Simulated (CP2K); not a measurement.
# Inner-shell spectrum of 2-acetylpyrrole, part 2 of 2

Aim: the absorption lines of gas-phase 2-acetylpyrrole (C K edge), atom by atom, and how they depend on functional, basis and the core-level correction.

CP2K 2026.2; core excitations of 2-acetylpyrrole by linear-response TDDFT with core-valence separation.

So far. Step 2 (Relaxing the start structure): The optimisation converged. Bond lengths (Å): C1–C2 1.524, C2–O3 1.237, C2–C4 1.462, C4–C5 1.397, C4–N8 1.391, C5–C6 1.411, C6–C7 1.392, C7–N8 1.368, C–H 1.084 to 1.101, N–H 1.013.

**4. GW2X correction, C K edge**

Level of this step: core excitations by linear-response TDDFT with core-valence separation, all-electron GAPW, PBEh(45%), GW2X correction of the core level (CP2K).

Changed: GW2X switched on. The orbitals of the earlier run with this functional and basis are copied in, so most of the SCF is skipped.

run.inp

```
&GLOBAL
  PROJECT mol
  RUN_TYPE ENERGY
  PRINT_LEVEL LOW
  PREFERRED_DIAG_LIBRARY SCALAPACK
&END GLOBAL
&FORCE_EVAL
  &DFT
    BASIS_SET_FILE_NAME EMSL_BASIS_SETS
    POTENTIAL_FILE_NAME POTENTIAL
    AUTO_BASIS RI_XAS MEDIUM
    CHARGE 0
    &MGRID
      CUTOFF 300
      REL_CUTOFF 50
      NGRIDS 5
    &END MGRID
    &QS
      METHOD GAPW
    &END QS
    &POISSON
      PERIODIC NONE
      PSOLVER WAVELET
    &END POISSON
    &SCF
      SCF_GUESS RESTART
      EPS_SCF 1.0E-07
      MAX_SCF 60
    &END SCF
    &XC
      &XC_FUNCTIONAL
        &HYB_GGA_XC_PBEH
          _BETA 0.45
        &END HYB_GGA_XC_PBEH
      &END XC_FUNCTIONAL
      &HF
        FRACTION 0.45
        &MEMORY
          MAX_MEMORY 4800
        &END MEMORY
      &END HF
    &END XC
    &XAS_TDP
      &DONOR_STATES
        DEFINE_EXCITED BY_INDEX
        ATOM_LIST 1 2 4 5 6 7
        STATE_TYPES 1s 1s 1s 1s 1s 1s
        N_SEARCH 8
        LOCALIZE
      &END DONOR_STATES
      TAMM_DANCOFF T
      N_EXCITED 30
      GRID C 150 200
      &KERNEL
        RI_REGION 3
        &XC_FUNCTIONAL
          &HYB_GGA_XC_PBEH
            _BETA 0.45
          &END HYB_GGA_XC_PBEH
        &END XC_FUNCTIONAL
        &EXACT_EXCHANGE
          FRACTION 0.45
        &END EXACT_EXCHANGE
      &END KERNEL
      &GW2X
      &END GW2X
    &END XAS_TDP
    &LOCALIZE
    &END LOCALIZE
  &END DFT
  &SUBSYS
    &CELL
      ABC 15 15 15
      PERIODIC NONE
    &END CELL
    &TOPOLOGY
      &CENTER_COORDINATES
      &END CENTER_COORDINATES
    &END TOPOLOGY
    &COORD
      C    -2.352610    0.355006   -0.000736
      C    -1.308633   -0.690659   -0.372994
      O    -1.643644   -1.782202   -0.848114
      C     0.098769   -0.364991   -0.150159
      C     1.237496   -1.137242   -0.394336
      C     2.366573   -0.384422   -0.006271
      C     1.907532    0.840601    0.470343
      N     0.542664    0.841859    0.379011
      H    -3.346063   -0.042310   -0.230946
      H    -2.306305    0.599596    1.071451
      H    -2.202729    1.287834   -0.565636
      H     1.214562   -2.137305   -0.812151
      H     3.405500   -0.689751   -0.063036
      H     2.444775    1.696480    0.863185
      H    -0.057886    1.607507    0.660390
    &END COORD
    &KIND C
      BASIS_SET aug-cc-pVDZ
      POTENTIAL ALL
    &END KIND
    &KIND O
      BASIS_SET aug-cc-pVDZ
      POTENTIAL ALL
    &END KIND
    &KIND N
      BASIS_SET aug-cc-pVDZ
      POTENTIAL ALL
    &END KIND
    &KIND H
      BASIS_SET aug-cc-pVDZ
      POTENTIAL ALL
    &END KIND
  &END SUBSYS
&END FORCE_EVAL
```

Command:

```sh
$ OMP_NUM_THREADS=2 cp2k.psmp -i run.inp -o run.out
```

Numbers of over 12 decimals in the logs are rounded to 6 here.

The program printed:

```text
 [... SCF ...]
 Total energy:                                              -362.477253
 [...]
  # Start of calculations for donor state of type 1s for atom   5 of kind C
    The following localized MO(s) have been associated with the donor state(s)
    based on the overlap with the components of a minimal STO basis:
                                             Spin   MO index     overlap(sum)
                                                1          7          0.97509
    The next best overlap for spin 1 is 0.00000 for MO with index    1
    Mulliken population analysis retricted to the associated MO(s) yields:
                                                  Spin  MO index     charge
                                                     1         7      0.973
    - GW2X correction for donor MO with spin  1 and MO index    7:
                             iteration                convergence (eV)
                                     1                       11.143596
                                     2                        2.143281
                                     3                        0.030386
                                     4                        0.000005
      Final GW2X shift for this donor MO (eV):   5.786227
    Calculations done:
    First singlet XAS excitation energy (eV):                286.914429
    Ionization potentials for XPS (GW2X):                    291.830370
  # Start of calculations for donor state of type 1s for atom   7 of kind C
    The following localized MO(s) have been associated with the donor state(s)
    based on the overlap with the components of a minimal STO basis:
                                             Spin   MO index     overlap(sum)
                                                1          4          0.98520
    The next best overlap for spin 1 is 0.00000 for MO with index    1
    Mulliken population analysis retricted to the associated MO(s) yields:
                                                  Spin  MO index     charge
                                                     1         4      0.984
    - GW2X correction for donor MO with spin  1 and MO index    4:
                             iteration                convergence (eV)
[...]
Final GW2X shift for this donor MO (eV):   5.580698
    Calculations done:
    First singlet XAS excitation energy (eV):                287.817773
    Ionization potentials for XPS (GW2X):                    292.771722
  # Computing the RI 3-center Exchange integrals for batch    2(/   3) of 2 atoms of kind: C
  # Start of calculations for donor state of type 1s for atom   4 of kind C
    The following localized MO(s) have been associated with the donor state(s)
    based on the overlap with the components of a minimal STO basis:
                                             Spin   MO index     overlap(sum)
[...]
The following localized MO(s) have been associated with the donor state(s)
    based on the overlap with the components of a minimal STO basis:
                                             Spin   MO index     overlap(sum)
[...]
The next best overlap for spin 1 is 0.00000 for MO with index    1
    Mulliken population analysis retricted to the associated MO(s) yields:
                                                  Spin  MO index     charge
[...]
- GW2X correction for donor MO with spin  1 and MO index    8:
                             iteration                convergence (eV)
[...]
Final GW2X shift for this donor MO (eV):   5.813719
    Calculations done:
    First singlet XAS excitation energy (eV):                288.135394
    Ionization potentials for XPS (GW2X):                    291.781863
  # Computing the RI 3-center Exchange integrals for batch    3(/   3) of 2 atoms of kind: C
  # Start of calculations for donor state of type 1s for atom   1 of kind C
    The following localized MO(s) have been associated with the donor state(s)
    based on the overlap with the components of a minimal STO basis:
                                             Spin   MO index     overlap(sum)
[...]
The next best overlap for spin 1 is 0.00000 for MO with index    1
    Mulliken population analysis retricted to the associated MO(s) yields:
                                                  Spin  MO index     charge
[...]
- GW2X correction for donor MO with spin  1 and MO index    6:
                             iteration                convergence (eV)
[...]
Final GW2X shift for this donor MO (eV):   6.349251
    Calculations done:
    First singlet XAS excitation energy (eV):                289.023022
    Ionization potentials for XPS (GW2X):                    292.545742
  # Start of calculations for donor state of type 1s for atom   2 of kind C
    The following localized MO(s) have been associated with the donor state(s)
    based on the overlap with the components of a minimal STO basis:
                                             Spin   MO index     overlap(sum)
                                                1          3          0.99166
    The next best overlap for spin 1 is 0.00000 for MO with index    1
    Mulliken population analysis retricted to the associated MO(s) yields:
                                                  Spin  MO index     charge
                                                     1         3      0.991
    - GW2X correction for donor MO with spin  1 and MO index    3:
                             iteration                convergence (eV)
[...]
3                        0.016156
                                     4                        0.000001
      Final GW2X shift for this donor MO (eV):   6.195927
    Calculations done:
    First singlet XAS excitation energy (eV):                288.190575
    Ionization potentials for XPS (GW2X):                    294.751392
  !===========================================================================!
  !     End of TDDFPT driven X-rays absorption spectroscopy calculations      !
  !===========================================================================!
 ENERGY| Total FORCE_EVAL ( QS ) energy [hartree]           -360.609981
```

The job ended after 78 s (2 threads of Arm Neoverse V1, shared host; peak memory 3.9 GiB; 2.4 min of CPU time).

The closing ENERGY line (-360.610 Ha) differs from the SCF total energy (-362.477 Ha); it is printed after the GW2X step and isn't used here.

Against PBEh(45%) in aug-cc-pVDZ, the leading lines move by +6.35 eV (C1, to 291.04), +6.19 eV (C2, to 288.19), +5.33 eV (C4, to 287.51), +5.78 eV (C5, to 286.91), +5.81 eV (C6, to 288.13) and +5.58 eV (C7, to 287.82).

| atom | GW2X shift (eV) | core ionisation energy (eV) | leading line (eV) | term value (eV) |
| --- | --- | --- | --- | --- |
| C1 | 6.35 | 292.55 | 291.04 | 1.51 |
| C2 | 6.20 | 294.75 | 288.19 | 6.56 |
| C4 | 5.34 | 292.21 | 287.51 | 4.70 |
| C5 | 5.79 | 291.83 | 286.91 | 4.92 |
| C6 | 5.81 | 291.78 | 288.13 | 3.65 |
| C7 | 5.58 | 292.77 | 287.82 | 4.95 |

**5. Another basis, C K edge**

Changed: basis from aug-cc-pVDZ to 6-311G**.

run.inp

```
&GLOBAL
  PROJECT mol
  RUN_TYPE ENERGY
  PRINT_LEVEL LOW
  PREFERRED_DIAG_LIBRARY SCALAPACK
&END GLOBAL
&FORCE_EVAL
  &DFT
    BASIS_SET_FILE_NAME EMSL_BASIS_SETS
    POTENTIAL_FILE_NAME POTENTIAL
    AUTO_BASIS RI_XAS MEDIUM
    CHARGE 0
    &MGRID
      CUTOFF 300
      REL_CUTOFF 50
      NGRIDS 5
    &END MGRID
    &QS
      METHOD GAPW
    &END QS
    &POISSON
      PERIODIC NONE
      PSOLVER WAVELET
    &END POISSON
    &SCF
      SCF_GUESS ATOMIC
      EPS_SCF 1.0E-07
      MAX_SCF 60
    &END SCF
    &XC
      &XC_FUNCTIONAL
        &HYB_GGA_XC_PBEH
          _BETA 0.45
        &END HYB_GGA_XC_PBEH
      &END XC_FUNCTIONAL
      &HF
        FRACTION 0.45
        &MEMORY
          MAX_MEMORY 4800
        &END MEMORY
      &END HF
    &END XC
    &XAS_TDP
      &DONOR_STATES
        DEFINE_EXCITED BY_INDEX
        ATOM_LIST 1 2 4 5 6 7
        STATE_TYPES 1s 1s 1s 1s 1s 1s
        N_SEARCH 8
        LOCALIZE
      &END DONOR_STATES
      TAMM_DANCOFF T
      N_EXCITED 30
      GRID C 150 200
      &KERNEL
        RI_REGION 3
        &XC_FUNCTIONAL
          &HYB_GGA_XC_PBEH
            _BETA 0.45
          &END HYB_GGA_XC_PBEH
        &END XC_FUNCTIONAL
        &EXACT_EXCHANGE
          FRACTION 0.45
        &END EXACT_EXCHANGE
      &END KERNEL
    &END XAS_TDP
    &LOCALIZE
    &END LOCALIZE
  &END DFT
  &SUBSYS
    &CELL
      ABC 15 15 15
      PERIODIC NONE
    &END CELL
    &TOPOLOGY
      &CENTER_COORDINATES
      &END CENTER_COORDINATES
    &END TOPOLOGY
    &COORD
      C    -2.352610    0.355006   -0.000736
      C    -1.308633   -0.690659   -0.372994
      O    -1.643644   -1.782202   -0.848114
      C     0.098769   -0.364991   -0.150159
      C     1.237496   -1.137242   -0.394336
      C     2.366573   -0.384422   -0.006271
      C     1.907532    0.840601    0.470343
      N     0.542664    0.841859    0.379011
      H    -3.346063   -0.042310   -0.230946
      H    -2.306305    0.599596    1.071451
      H    -2.202729    1.287834   -0.565636
      H     1.214562   -2.137305   -0.812151
      H     3.405500   -0.689751   -0.063036
      H     2.444775    1.696480    0.863185
      H    -0.057886    1.607507    0.660390
    &END COORD
    &KIND C
      BASIS_SET 6-311G**
      POTENTIAL ALL
    &END KIND
    &KIND O
      BASIS_SET 6-311G**
      POTENTIAL ALL
    &END KIND
    &KIND N
      BASIS_SET 6-311G**
      POTENTIAL ALL
    &END KIND
    &KIND H
      BASIS_SET 6-311G**
      POTENTIAL ALL
    &END KIND
  &END SUBSYS
&END FORCE_EVAL
```

The program printed:

```text
 [... SCF ...]
 Total energy:                                              -362.511602
 [...]
  # Start of calculations for donor state of type 1s for atom   5 of kind C
    The following localized MO(s) have been associated with the donor state(s)
    based on the overlap with the components of a minimal STO basis:
                                             Spin   MO index     overlap(sum)
                                                1          7          0.99881
[...]
Mulliken population analysis retricted to the associated MO(s) yields:
                                                  Spin  MO index     charge
                                                     1         3      1.000
    Calculations done:
    First singlet XAS excitation energy (eV):                281.773278
  !===========================================================================!
  !     End of TDDFPT driven X-rays absorption spectroscopy calculations      !
  !===========================================================================!
 ENERGY| Total FORCE_EVAL ( QS ) energy [hartree]           -362.511602
```

Elapsed: 1.7 min, on 2 threads; peak memory 2.2 GiB; 2.8 min of CPU time.

Against PBEh(45%) in aug-cc-pVDZ, the leading lines move by +0.20 eV (C1, to 284.89), -0.23 eV (C2, to 281.77), -0.21 eV (C4, to 281.97), -0.22 eV (C5, to 280.91), -0.23 eV (C6, to 282.09) and -0.25 eV (C7, to 281.99); the strength of C1's goes from 0.0244 to 0.0399. The next line of C1 over the strength cut lies 0.31 eV higher, against 0.19.

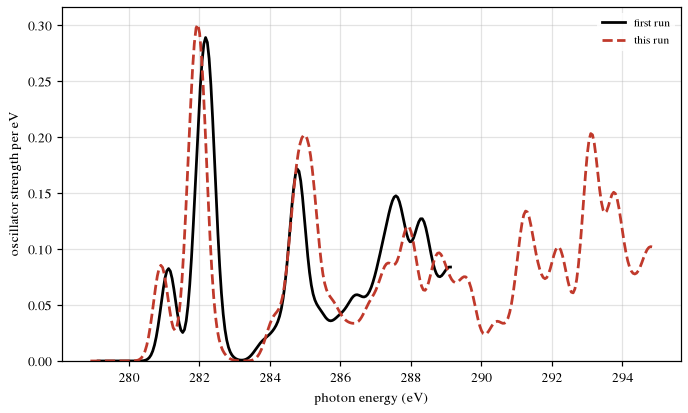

This run beside the first.

**6. The C K edge level by level**

| level | exact exchange (%) | C1 (eV) | C2 (eV) | C4 (eV) | C5 (eV) | C6 (eV) | C7 (eV) |
| --- | --- | --- | --- | --- | --- | --- | --- |
| PBEh(45%) | 45 | 284.69* | 282.00 | 282.18 | 281.13 | 282.32 | 282.24 |
| PBEh(45%) + GW2X | 45 | 291.04* | 288.19 | 287.51 | 286.91 | 288.13 | 287.82 |

Leading lines; a star marks one with a weaker line over the strength cut below it.

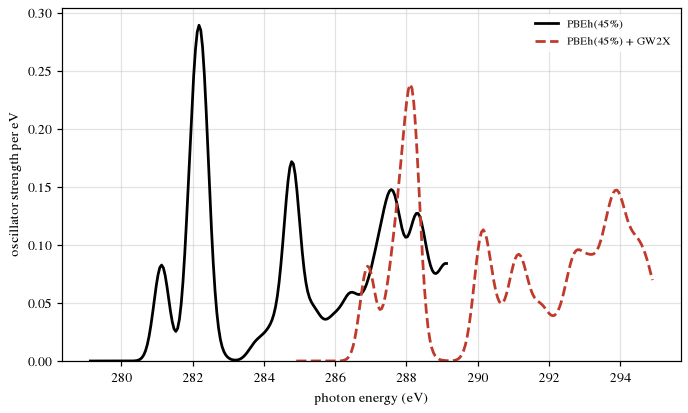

The spectrum at each level.

**7. What came out**

| Item | Value |
| --- | --- |
| C 1s ionisation energy, PBEh(45%) + GW2X | C1 292.55, C2 294.75, C4 292.21, C5 291.83, C6 291.78 and C7 292.77 eV |
| C K edge, leading lines, PBEh(45%) + GW2X | C1 291.04 eV, C2 288.19 eV, C4 287.51 eV, C5 286.91 eV, C6 288.13 eV and C7 287.82 eV |

At PBEh(45%) + GW2X the leading lines run from C5 (bonded to 2 C and H) to C1 (bonded to C and 3 H) over 4.13 eV. Lines are vertical, at one geometry, with no vibrational structure. GW2X ionisation energies and lines can be off by 1 to 2 eV either way, and a good line position may hide errors that cancel. These values hold no scalar relativity, about 0.1 eV for C 1s. Rydberg lines, and the discretised continuum above threshold, depend on the basis and the box.

[Banner, clock and machine lines of the logs are left out without a mark of their own.]

[Logs are printed without paths, hosts, clocks, repeated set-up lines and the standing remarks that a program may print on its own settings, such as how far it seeks lower states.]

[Hosts, paths, dates, database ids (printed as entryN), source tags and the programs' standing remarks are cut or masked in the printed files.]
